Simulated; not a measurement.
# KS8: a trial structure relaxed

The task: take a trial cell of KS8 to zero force and stress.

Method: DFT PBE+D3(BJ), scalar-relativistic, plane waves, PAW.

## 1. Starting point

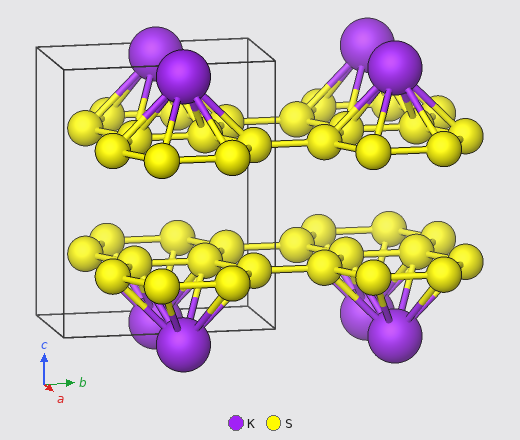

The starting structure, seen slightly off an axis (potassium purple, sulfur yellow). 2×2×1 cells are drawn. Atoms on the faces are drawn again on the opposite ones.

Coordinates:

```cif
data_structure
_symmetry_space_group_name_H-M 'P 1'
_symmetry_Int_Tables_number 1
_cell_length_a 3.3932
_cell_length_b 5.8772
_cell_length_c 7.3929
_cell_angle_alpha 90.000
_cell_angle_beta 90.000
_cell_angle_gamma 90.000
_cell_volume 147.43
loop_
_atom_site_label
_atom_site_type_symbol
_atom_site_fract_x
_atom_site_fract_y
_atom_site_fract_z
_atom_site_occupancy
K1 K 0.50000 0.50000 0.00000 1
S1 S 0.50000 0.16667 0.73435 1
S2 S 0.00000 0.66667 0.73435 1
S3 S 0.00000 0.33333 0.73435 1
S4 S 0.50000 0.83333 0.73435 1
S5 S 0.00000 0.33333 0.26565 1
S6 S 0.50000 0.83333 0.26565 1
S7 S 0.50000 0.16667 0.26565 1
S8 S 0.00000 0.66667 0.26565 1
```

Recipe of the guess: K between sheets of the C type, stage 2 (Pmmm, No. 47). Lengths come from tabulated atomic sizes and are only a guess.

## 2. Probe: one point on a coarse mesh

input.yaml

```yaml
crystal:
  lattice:
    - [3.39318276, 0.0, 0.0]
    - [0.0, 5.877165, 0.0]
    - [0.0, 0.0, 7.39294071]
  atoms:
    - { symbol: K, position: [0.5, 0.5, 0.0] }
    - { symbol: S, position: [0.5, 0.16666667, 0.73434518] }
    - { symbol: S, position: [0.0, 0.66666667, 0.73434518] }
    - { symbol: S, position: [0.0, 0.33333333, 0.73434518] }
    - { symbol: S, position: [0.5, 0.83333333, 0.73434518] }
    - { symbol: S, position: [0.0, 0.33333333, 0.26565482] }
    - { symbol: S, position: [0.5, 0.83333333, 0.26565482] }
    - { symbol: S, position: [0.5, 0.16666667, 0.26565482] }
    - { symbol: S, position: [0.0, 0.66666667, 0.26565482] }
basis:
  ecutwfc: 420
kpoints:
  mp_grid: { grid: [6, 4, 4] }
hamiltonian:
  xc: pbe
  dispersion: d3bj
scf:
  occupations: { method: gaussian, width: 0.1 }
  lower_state_search: "off"
output:
  forces: true
  stress: true
  eigenvalues: true
```

The run is started by

```
dft run input.yaml --threads 1 --pin off --max-ram 2560MiB --backend cpu --events-out ev --progress --plain --runs-dir out
```

The log of the run, shortened:

```text
[...]
SCF converged after 7 iterations
Free energy (F): -8742.023748 eV
[...]
E sigma→0 (E₀):  -8742.017906 eV
Entropy (-TS):   -0.011683 eV (-1.298 meV/atom)
Fermi energy:    9.683591 eV
[...]
--- Forces (eV/Å), atoms counted from 1 ---
  atom   1  K      0.00000000     0.00000000     0.00000000
  atom   2  S      0.00000000    -0.23511776    -0.38456889
  atom   3  S      0.00000000     0.76428878    -1.11481406
  atom   4  S     -0.00000000    -0.76428878    -1.11481406
  atom   5  S      0.00000000     0.23511776    -0.38456889
  atom   6  S     -0.00000000    -0.76428878     1.11481406
  atom   7  S      0.00000000     0.23511776     0.38456889
  atom   8  S      0.00000000    -0.23511776     0.38456889
[...]
--- Stress (GPa, compression-positive) ---
       70.793328       0.000000       0.000000
        0.000000      66.750491       0.000000
        0.000000       0.000000      12.302564
  P = ⅓ Tr σ = 49.9488 GPa (499.488 kbar)
--- Band table (eV; the first three rows and the last of 36) ---
[...]
```

It took 27 s on 1 thread of Intel Xeon at 2.50GHz (Skylake/Cascade Lake), shared host; peak memory 0.47 GiB.

From the probe: pressure 49.9 GPa, largest force 1.35 eV/Å, gap on this mesh none (metal). A cheap, loose relaxation comes first.

## 3. A loose first relaxation

Changes to input.yaml since step 2:

```diff
@@ -29 +29,6 @@
   eigenvalues: true
+relax:
+  adjacent_minimum: "off"
+  f_tol: 0.04
+  max_steps: 70
+  cell: { stress_tol: 0.4 }
```

The run is started by

```
dft run input.yaml --threads 1 --pin off --max-ram 2560MiB --backend cpu --events-out ev --progress --plain --runs-dir out
```

The log of the run:

```text
Warning: RAYON_NUM_THREADS=1 ignored (pool sized by the plan → 1); use --threads N
Engine: dft, x86_64-unknown-linux-gnu
Pseudopotentials: kind: paw
Pseudopotential: K, paw, valence charge 9, recommended cutoff 420 eV (normal), K.paw
Pseudopotential: S, paw, valence charge 6, recommended cutoff 420 eV (normal), S.paw
Functional definition: PBE
  parameter kappa = 0.804
  parameter beta = 0.06672455060314922
  exchange = pbe_x(kappa = kappa, mu = beta*pi^2/3)
  correlation = pbe_c(beta = beta)
Crystal: 9 atoms, lattice volume = 147.432 Å³
Basis set: ecut = 420 eV, 2885 PW (Γ), exchange–correlation on 48×80×100 points (8 copies of the dense FFT grid, shifted against one another)
Bands: 38, of which v1, the nominal top of the filled ones, is band 29 counted from 1 (28 counted from 0)
Symmetry: 8 space group operations
Space group: Pmmm (ITA 47), of the structure as read, at distance tolerance 5.3e-5 Å
k-points: 36 of 96
Non-local potential: K, projectors of the file, l = 0: 3, l = 1: 2, l = 2: 2
Non-local potential: S, projectors of the file, l = 0: 2, l = 1: 2, l = 2: 2
PAW form: soft (Blöchl's): semilocal exchange-correlation on the pseudo side does not see the compensation charge
PAW one-centre angular grid: K, 110 points (default); XC on 64 Gauss nodes
PAW one-centre angular grid: S, 110 points (default); XC on 64 Gauss nodes
Initial density: superposition of atomic densities (neutral atoms: chi_scale 0, normalization atom), corrected by the library's trained network
Initial wavefunctions: pseudopotential atomic-orbital guess
Functional: x = pbe(κ = 0.804, μ = 0.2195149727645171), c = pbe(β = 0.06672455060314922)
SCF iter   1: F=—  HF=-8742.071970 eV  |F-HF|=—  |Δ(HF+E_count)|=         —  Δρ=8.64e-3  dr2=1.96e-1  ethr=1.77e-3  ⟨swp⟩=10.5  Hψ=7876  notcnv=0  defer=9
preconditioner: auto → LDOS  [metal: Δε(μ)=0.034 eV  Ē_g=12.142 eV  σ=0.100 eV  W_gap=0.19  n_scr=38 (ndim 8)  ℏωp=22.7 eV  f_vac=0.041  D(μ)=2.36/eV (n_scr^D=10)  β→1.0]
SCF iter   2: F=—  HF=-8742.117880 eV  |F-HF|=—  |Δ(HF+E_count)|=   4.59e-2  Δρ=9.32e-3  dr2=4.76e-1  ethr=3.44e-4  ⟨swp⟩=3.4  Hψ=3212  notcnv=0  defer=113  recentre
SCF iter   3: F=—  HF=-8742.023695 eV  |F-HF|=—  |Δ(HF+E_count)|=   9.42e-2  Δρ=2.56e-3  dr2=2.36e-2  ethr=3.44e-4  ⟨swp⟩=3.1  Hψ=2287  notcnv=0  defer=113
SCF iter   4: F=—  HF=-8742.023424 eV  |F-HF|=—  |Δ(HF+E_count)|=   2.71e-4  Δρ=4.02e-4  dr2=2.27e-4  ethr=4.14e-5  ⟨swp⟩=2.0  Hψ=1868  notcnv=0  defer=113
SCF iter   5: F=—  HF=-8742.023659 eV  |F-HF|=—  |Δ(HF+E_count)|=   2.34e-4  Δρ=1.50e-4  dr2=4.21e-5  ethr=3.98e-7  ⟨swp⟩=2.0  Hψ=2220  notcnv=0  defer=113
SCF iter   6: F=—  HF=-8742.023747 eV  |F-HF|=—  |Δ(HF+E_count)|=   8.88e-5  Δρ=3.41e-5  dr2=3.14e-6  ethr=7.39e-8  ⟨swp⟩=2.0  Hψ=1942  notcnv=0  defer=113
SCF iter   7: F=-8742.023748 eV  HF=-8742.023747 eV  |F-HF|=2.14e-7  |Δ(HF+E_count)|=   2.27e-8  Δρ=9.68e-6  dr2=7.44e-8  ethr=1.75e-10  ⟨swp⟩=11.1  Hψ=7776  notcnv=0
SCF 1 converged in 7 iterations: F = -8742.023748 eV  dr2 = 7.44e-8
relax step   1: F+E_penalty+E_count = -8742.02374766 eV  Δ(F+E_penalty+E_count) = +0.000e0 eV  max|allowed force component| = 1.115e0 eV/Å  Δτ_max = 0.0000 Å  P = +49.949 GPa  Ω = 147.432 Å³  (7 SCF iters, dr2 threshold 1.00e-7 eV, accepted)
[... from here on, the SCF cycles and remarks between the steps are left out ...]
relax step   2: F+E_penalty+E_count = -8747.04589218 eV  Δ(F+E_penalty+E_count) = -5.022e0 eV  max|allowed force component| = 7.326e-1 eV/Å  Δτ_max = 0.0332 Å  P = +29.406 GPa  Ω = 163.479 Å³  energy of the carried Pulay correction = -1.854e-3 eV  (7 SCF iters, dr2 threshold 9.00e-7 eV, accepted)
relax step   3: F+E_penalty+E_count = -8750.10939933 eV  Δ(F+E_penalty+E_count) = -3.064e0 eV  max|allowed force component| = 4.527e-1 eV/Å  Δτ_max = 0.0345 Å  P = +14.791 GPa  Ω = 181.779 Å³  energy of the carried Pulay correction = -3.750e-3 eV  (7 SCF iters, dr2 threshold 9.00e-7 eV, accepted)
relax step   4: F+E_penalty+E_count = -8751.70721193 eV  Δ(F+E_penalty+E_count) = -1.598e0 eV  max|allowed force component| = 6.802e-1 eV/Å  Δτ_max = 0.0533 Å  P = +6.286 GPa  Ω = 204.211 Å³  energy of the carried Pulay correction = -5.809e-3 eV  (7 SCF iters, dr2 threshold 9.00e-7 eV, accepted)
relax step   5: F+E_penalty+E_count = -8752.42039338 eV  Δ(F+E_penalty+E_count) = -7.132e-1 eV  max|allowed force component| = 1.812e0 eV/Å  Δτ_max = 0.0611 Å  P = +0.951 GPa  Ω = 222.079 Å³  energy of the carried Pulay correction = -7.274e-3 eV  (6 SCF iters, dr2 threshold 9.00e-7 eV, accepted)
relax step   6: F+E_penalty+E_count = -8753.15310808 eV  Δ(F+E_penalty+E_count) = -7.327e-1 eV  max|allowed force component| = 1.309e0 eV/Å  Δτ_max = 0.1089 Å  P = -2.683 GPa  Ω = 238.629 Å³  energy of the carried Pulay correction = -8.515e-3 eV  (7 SCF iters, dr2 threshold 9.00e-7 eV, accepted)
relax step   7: F+E_penalty+E_count = -8753.98568316 eV  Δ(F+E_penalty+E_count) = -8.326e-1 eV  max|allowed force component| = 8.587e-1 eV/Å  Δτ_max = 0.1932 Å  P = -2.535 GPa  Ω = 238.730 Å³  energy of the carried Pulay correction = -8.522e-3 eV  (7 SCF iters, dr2 threshold 9.00e-7 eV, accepted)
relax step   8: F+E_penalty+E_count = -8754.49791666 eV  Δ(F+E_penalty+E_count) = -5.122e-1 eV  max|allowed force component| = 4.255e-1 eV/Å  Δτ_max = 0.1947 Å  P = -0.383 GPa  Ω = 233.305 Å³  energy of the carried Pulay correction = -8.127e-3 eV  (8 SCF iters, dr2 threshold 9.00e-7 eV, accepted)
relax step   9: F+E_penalty+E_count = -8754.56967029 eV  Δ(F+E_penalty+E_count) = -7.175e-2 eV  max|allowed force component| = 1.164e-1 eV/Å  Δτ_max = 0.0401 Å  P = -0.350 GPa  Ω = 231.300 Å³  energy of the carried Pulay correction = -7.978e-3 eV  (6 SCF iters, dr2 threshold 9.00e-7 eV, accepted)
relax step  10: F+E_penalty+E_count = -8754.60177527 eV  Δ(F+E_penalty+E_count) = -3.210e-2 eV  max|allowed force component| = 9.777e-2 eV/Å  Δτ_max = 0.0755 Å  P = -0.809 GPa  Ω = 227.730 Å³  energy of the carried Pulay correction = -7.709e-3 eV  (7 SCF iters, dr2 threshold 9.00e-7 eV, accepted)
relax step  11: F+E_penalty+E_count = -8754.63575835 eV  Δ(F+E_penalty+E_count) = -3.398e-2 eV  max|allowed force component| = 6.904e-2 eV/Å  Δτ_max = 0.0286 Å  P = -0.170 GPa  Ω = 221.680 Å³  energy of the carried Pulay correction = -7.243e-3 eV  (6 SCF iters, dr2 threshold 9.00e-7 eV, accepted)
relax step  12: F+E_penalty+E_count = -8754.65028260 eV  Δ(F+E_penalty+E_count) = -1.452e-2 eV  max|allowed force component| = 6.740e-2 eV/Å  Δτ_max = 0.0413 Å  P = +0.348 GPa  Ω = 215.803 Å³  energy of the carried Pulay correction = -6.775e-3 eV  (6 SCF iters, dr2 threshold 7.54e-7 eV, accepted)
relax step  13: F+E_penalty+E_count = -8754.65200430 eV  Δ(F+E_penalty+E_count) = -1.722e-3 eV  max|allowed force component| = 5.413e-2 eV/Å  Δτ_max = 0.0297 Å  P = -0.195 GPa  Ω = 217.895 Å³  energy of the carried Pulay correction = -6.943e-3 eV  (6 SCF iters, dr2 threshold 4.80e-7 eV, accepted)
relax step  14: F+E_penalty+E_count = -8754.65798648 eV  Δ(F+E_penalty+E_count) = -5.982e-3 eV  max|allowed force component| = 2.491e-2 eV/Å  Δτ_max = 0.0346 Å  P = -0.083 GPa  Ω = 215.327 Å³  energy of the carried Pulay correction = -6.737e-3 eV  (6 SCF iters, dr2 threshold 4.28e-7 eV, accepted)
relax step  15: F+E_penalty+E_count = -8754.65851061 eV  Δ(F+E_penalty+E_count) = -5.241e-4 eV  max|allowed force component| = 2.673e-2 eV/Å  Δτ_max = 0.0393 Å  P = +0.165 GPa  Ω = 211.806 Å³  energy of the carried Pulay correction = -6.449e-3 eV  (8 SCF iters, accepted)
relax step  16: F+E_penalty+E_count = -8754.65993952 eV  Δ(F+E_penalty+E_count) = -1.429e-3 eV  max|allowed force component| = 2.383e-2 eV/Å  Δτ_max = 0.0294 Å  P = -0.012 GPa  Ω = 214.199 Å³  energy of the carried Pulay correction = -6.645e-3 eV  (8 SCF iters, accepted)
relax step  17: F+E_penalty+E_count = -8754.83987102 eV  Δ(F+E_penalty+E_count) = -1.799e-1 eV  max|allowed force component| = 1.566e-2 eV/Å  Δτ_max = 0.0000 Å  P = +0.790 GPa  Ω = 214.199 Å³  stress off target by 1.29e0 GPa  SCF on the basis re-selected at this cell (its energy is not comparable with the rows above)  (6 SCF iters)
relax step  18: F+E_penalty+E_count = -8754.88283692 eV  Δ(F+E_penalty+E_count) = -4.297e-2 eV  max|allowed force component| = 9.375e-2 eV/Å  Δτ_max = 0.0770 Å  P = +0.320 GPa  Ω = 216.008 Å³  energy of the carried Pulay correction = -6.585e-5 eV  (7 SCF iters, dr2 threshold 9.00e-7 eV, accepted)
relax step  19: F+E_penalty+E_count = -8754.90227842 eV  Δ(F+E_penalty+E_count) = -1.944e-2 eV  max|allowed force component| = 1.108e-1 eV/Å  Δτ_max = 0.0861 Å  P = -0.301 GPa  Ω = 216.462 Å³  energy of the carried Pulay correction = -7.948e-5 eV  (6 SCF iters, dr2 threshold 9.00e-7 eV, accepted)
relax step  20: F+E_penalty+E_count = -8754.90831496 eV  Δ(F+E_penalty+E_count) = -6.037e-3 eV  max|allowed force component| = 3.584e-2 eV/Å  Δτ_max = 0.0171 Å  P = -0.192 GPa  Ω = 216.473 Å³  energy of the carried Pulay correction = -7.921e-5 eV  (5 SCF iters, dr2 threshold 9.00e-7 eV, accepted)
relax step  21: F+E_penalty+E_count = -8754.91101375 eV  Δ(F+E_penalty+E_count) = -2.699e-3 eV  max|allowed force component| = 5.135e-2 eV/Å  Δτ_max = 0.0246 Å  P = +0.075 GPa  Ω = 215.118 Å³  energy of the carried Pulay correction = -2.938e-5 eV  (6 SCF iters, dr2 threshold 6.61e-7 eV, accepted)
relax step  22: F+E_penalty+E_count = -8754.91209578 eV  Δ(F+E_penalty+E_count) = -1.082e-3 eV  max|allowed force component| = 4.261e-2 eV/Å  Δτ_max = 0.0128 Å  P = +0.168 GPa  Ω = 215.329 Å³  energy of the carried Pulay correction = -3.102e-5 eV  (6 SCF iters, dr2 threshold 1.65e-7 eV, accepted)
relax step  23: F+E_penalty+E_count = -8754.91367331 eV  Δ(F+E_penalty+E_count) = -1.578e-3 eV  max|allowed force component| = 2.716e-3 eV/Å  Δτ_max = 0.0138 Å  P = +0.050 GPa  Ω = 214.985 Å³  energy of the carried Pulay correction = -2.363e-5 eV  (5 SCF iters, dr2 threshold 9.00e-7 eV, accepted)
relax step  24: F+E_penalty+E_count = -8754.91452558 eV  Δ(F+E_penalty+E_count) = -8.523e-4 eV  max|allowed force component| = 2.740e-3 eV/Å  Δτ_max = 0.0000 Å  P = +0.058 GPa  Ω = 214.985 Å³  stress off target by 1.15e-1 GPa  SCF on the basis re-selected at this cell (its energy is not comparable with the rows above)  (5 SCF iters)
basis re-selected at this cell: Δ(F+E_penalty+E_count) = -8.523e-4 eV, ΔP = +0.008 GPa vs the last step (what re-selecting the basis moved, of the pressure what is left beyond the Pulay correction that the steps carried, after the strain that the cell walked since its last selection, with what the two solves' SCF thresholds leave and, on support functions, any second-order correction that the steps lacked; it is no measure of the basis error at this ecutwfc). The dense FFT grid was sized anew with the basis: this SCF ran on 30×54×45 points, the steps before it on 30×50×48, so part of this shift can come from that change (see relax.cell in the input reference). This SCF's stress stands 1.15e-1 GPa from its target on what of the cell is left free (relax.cell.stress_tol is 4.00e-1 GPa) and its largest allowed force component is 2.74e-3 eV/Å (relax.f_tol is 4.00e-2 eV/Å): within both
SCF converged after 5 iterations
Free energy (F): -8754.914526 eV
Harris-Foulkes:  -8754.914526 eV  (|F-HF|=5.69e-10)
Internal energy: -8754.902426 eV  (E = F + TS)
E sigma→0 (E₀):  -8754.908476 eV
Entropy (-TS):   -0.012100 eV (-1.344 meV/atom)
Fermi energy:    4.494401 eV
--- Per-component energies (eV) ---
  E_band       = -191.623040
  E_kinetic    = 1098.231613
  E_local      = -1816.156111  (includes V_loc(G=0)·N_el)
  E_nonlocal   = 246.519610
  E_hartree    = 602.807747
  E_xc         = -906.802087
  E_vxc        = -857.414184  (∫ρ·V_xc dr)
  E_paw        = -5583.413756  (= ΣΔE_a)
  E_vpaw       = -68.419320  (= ΣTr[D̂ρ^β])
  E_aug_tail   = 0.000009  (compensation charges beyond the density's cutoff)
  E_ewald      = -2393.772384
  E_disp       = -2.317068  (pairwise vdW)
  E_smearing   = -0.012100  (= −TS)
  E_closure    = -0.000000  (closes the sum)
  Σ components = -8754.914526   (vs F -8754.914526, Δ=0.00e0)
--- Forces (eV/Å), atoms counted from 1 ---
  atom   1  K      0.00000000     0.00000000     0.00000000
  atom   2  S      0.00000000    -0.00263563     0.00015950
  atom   3  S      0.00000000    -0.00209170     0.00274037
  atom   4  S      0.00000000     0.00209170     0.00274037
  atom   5  S      0.00000000     0.00263563     0.00015950
  atom   6  S      0.00000000     0.00209170    -0.00274037
  atom   7  S      0.00000000     0.00263563    -0.00015950
  atom   8  S     -0.00000000    -0.00263563    -0.00015950
  atom   9  S      0.00000000    -0.00209170    -0.00274037
  max |Σ_I F_I| component: 1.73e-18 eV/Å
--- Stress (GPa, compression-positive) ---
        0.115032       0.000000       0.000000
        0.000000       0.034275       0.000000
        0.000000       0.000000       0.023594
  P = ⅓ Tr σ = 0.0576 GPa (0.576 kbar)
--- Band table (eV; the first three rows and the last of 36) ---
  k-point 0: bands = ["-25.3173", "-11.5339", "-11.0881", "-10.6386", "-10.1330", "-8.8050", "-8.7957", "-8.7722", "-5.6350", "-4.5875", "-4.5854", "-3.5427", "-3.0475", "-2.7611", "-2.4252", "-2.1537", "-1.4427", "-0.8172", "-0.2994", "0.7480", "1.6991", "2.3650", "2.6818", "2.9364", "3.1545", "3.3172", "3.6161", "3.8898", "5.6364", "6.2319", "6.9245", "7.3675", "7.7580", "8.5136", "8.6164", "8.9410", "9.4203", "9.7704"]
[... 3 lines left out ...]
--- Relaxed structure (22 steps of the walk, 22 accepted, 2 SCFs on fresh bases) ---
  F+E_penalty+E_count = -8754.91452558 eV   max|allowed force component| = 2.740e-3 eV/Å   (the final SCF, on the basis selected at the relaxed cell)
  cell:  # Å, volume = 214.9847 Å³
    - [4.20403378403228, 0.0, 0.0]
    - [0.0, 8.041805727856348, 0.0]
    - [0.0, 0.0, 6.358985653102534]
  atoms:
    - { symbol: K, position: [0.49999999999999994, 0.49999999999999994, 2.8027153196631733e-19] }
    - { symbol: S, position: [0.49999999999999994, 0.16539260751825752, 0.724267795855366] }
    - { symbol: S, position: [-2.1580170184297112e-35, 0.7632696975344645, 0.7201951716399637] }
    - { symbol: S, position: [2.9857495734438486e-35, 0.23673030246553528, 0.7201951716399637] }
    - { symbol: S, position: [0.49999999999999994, 0.834607392481742, 0.724267795855366] }
    - { symbol: S, position: [-9.164181859085078e-36, 0.23673030246553528, 0.2798048283600363] }
    - { symbol: S, position: [0.49999999999999994, 0.834607392481742, 0.27573220414463373] }
    - { symbol: S, position: [0.49999999999999994, 0.16539260751825752, 0.27573220414463373] }
    - { symbol: S, position: [-6.858355455831415e-35, 0.7632696975344645, 0.2798048283600363] }
```

It took 11 min on 1 thread of Intel Xeon at 2.50GHz (Skylake/Cascade Lake), shared host; peak memory 0.58 GiB.

Step by step:

```
step  E - E(step 1) (eV/cell)  largest force component (eV/Å)  pressure (GPa)  volume (Å³)
   1                   0.0000                          1.1148           49.95       147.43
   2                  -5.0221                          0.7326           29.41       163.48
   3                  -8.0857                          0.4527           14.79       181.78
   4                  -9.6835                          0.6802            6.29       204.21
   5                 -10.3966                          1.8119            0.95       222.08
   6                 -11.1294                          1.3089           -2.68       238.63
   7                 -11.9619                          0.8587           -2.53       238.73
   8                 -12.4742                          0.4255           -0.38       233.30
   9                 -12.5459                          0.1164           -0.35       231.30
  10                 -12.5780                          0.0978           -0.81       227.73
  11                 -12.6120                          0.0690           -0.17       221.68
  12                 -12.6265                          0.0674            0.35       215.80
  13                 -12.6283                          0.0541           -0.20       217.89
  14                 -12.6342                          0.0249           -0.08       215.33
  15                 -12.6348                          0.0267            0.17       211.81
  16                 -12.6362                          0.0238           -0.01       214.20
  17                 -12.8161                          0.0157            0.79       214.20
  18                 -12.8591                          0.0938            0.32       216.01
  19                 -12.8785                          0.1108           -0.30       216.46
  20                 -12.8846                          0.0358           -0.19       216.47
  21                 -12.8873                          0.0514            0.07       215.12
  22                 -12.8883                          0.0426            0.17       215.33
  23                 -12.8899                          0.0027            0.05       214.98
  24                 -12.8908                          0.0027            0.06       214.98
```

Step 1 is the start. Steps 17, 24 each repeat the geometry before them on a plane-wave basis chosen anew, so the energy can jump there without any move.

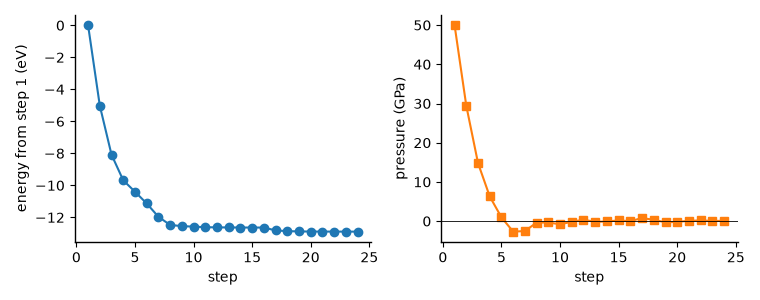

Energy and pressure along the relaxation.

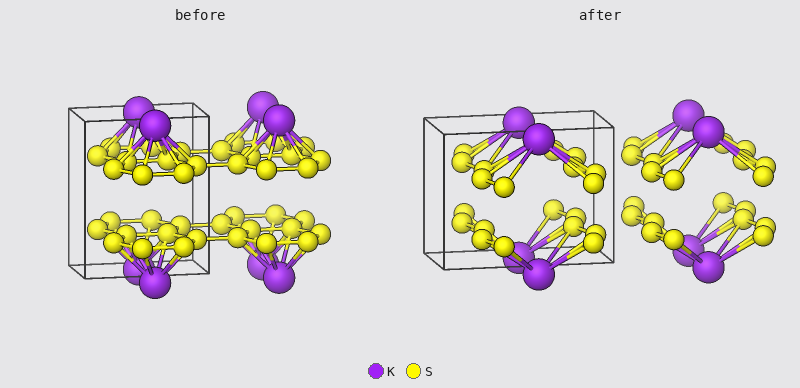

Before and after, at one scale.

|  | before | after | change |
| --- | --- | --- | --- |
| a (Å) | 3.393 | 4.204 | +23.9 % |
| b (Å) | 5.877 | 8.042 | +36.8 % |
| c (Å) | 7.393 | 6.359 | -14.0 % |
| volume (Å³/atom) | 16.38 | 23.89 | +45.8 % |
| shortest distance (Å) | 1.959 | 2.179 | +11.2 % |
| space group (0.01 Å) | Pmmm | Pmmm | same |

The run keeps the 8 symmetry operations of the start, so it could not have lowered the symmetry.

(Part 1 of 3 ends here.)
